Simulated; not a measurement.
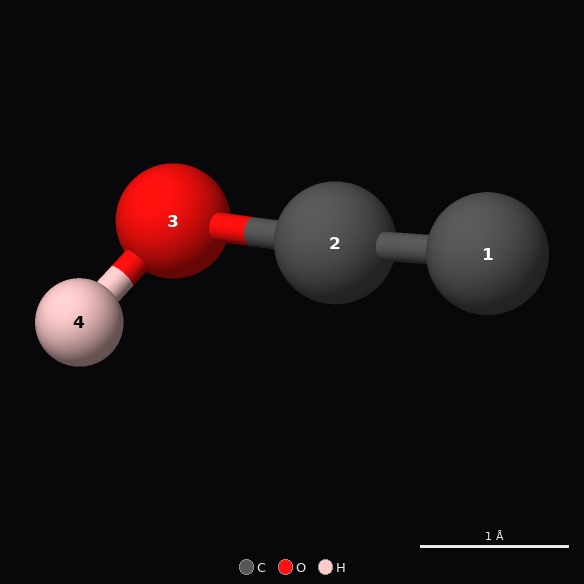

Orthographic view with a scale bar. The species has charge −1 and is a spin singlet. The geometry was computed by an optimisation with PBE-D4/def2-SVPD. No frequency run is at hand to confirm it as a minimum.

Reconstruct the coordinates (Å) as seen: x to the right, y up, z towards the viewer, origin at the mean of the atomic positions.

```xyz
4
C2HO
C    1.49   0.04   0.88
C    0.45   0.12   0.16
O   -0.65   0.27  -0.65
H   -1.29  -0.42  -0.40
```

Cost: the run behind this (4 atoms in its input) took 4.1 s (wall time) on 2 threads of Arm Neoverse V2. The host was shared, and the program was a development build.
